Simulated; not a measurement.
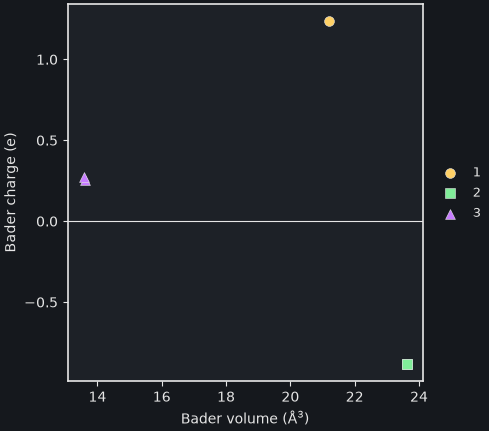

Bader charges of the atoms (positive: electrons lost), against the volumes of their basins.

Structure: CeCr₂Sb₂, space group I4/mmm (No. 139), 5 atoms in the cell; a = 4.39 Å, b = 4.39 Å, c = 5.86 Å, α = 68.03°, β = 68.03°, γ = 90.00°.

DFT with PBE, PAW plane waves, spin-polarised, 6×6×6 k mesh, 420 eV cutoff, Fermi-Dirac smearing of 0.1 eV.

Q: Which number is which element?

A: 1 is Ce; 2 is Sb; 3 is Cr. The Bader charges are Ce +1.24 e, Cr +0.27 e and Sb −0.88 e.

The run may have settled in a state above the lowest, so this need not be the ground state. The structure was built from a prototype or by substitution, so it need not be a known phase. The cell is at 19 GPa in this functional.

Cost: the run behind this (5 atoms in its input) took 4.6 min of wall time on one thread (processor not recorded). The program was a development build.
